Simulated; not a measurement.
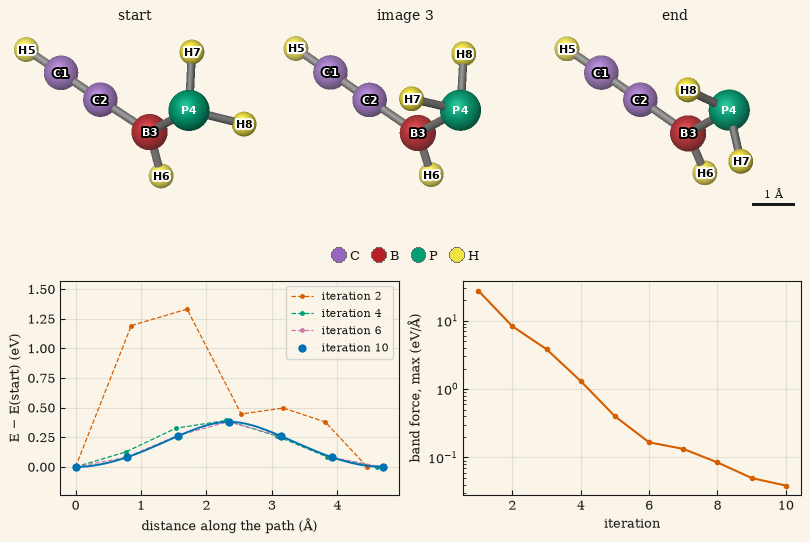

A search for the minimum-energy path of C$_{2}$H$_{4}$BP by the nudged elastic band. Images are numbered from 0 (start) to 6 (end). The plot follows the band through its iterations. The picture is a ball-and-stick view, seen at a tilt.

Method: RKS B3LYP-D4/def2-SVP. Run with 5 movable images; climbing image; force threshold 0.05 eV/Å; iteration limit 60; starting path through a guess of the saddle point.

Judge this run.

Answer. The result is final at these settings. The band converged in 10 iterations. The largest component of the band force went from 28 to 0.039 eV/Å. The climbing image converged on the top of the path. Its vibrational analysis gives one imaginary mode (271i cm⁻¹), as a transition state must have. The first iteration put the highest image at 5.60 eV. The two ends have the same energy, and the highest point, image 3, lies 0.38 eV above the start.

The run took about 2.4 core-minutes on a shared host.
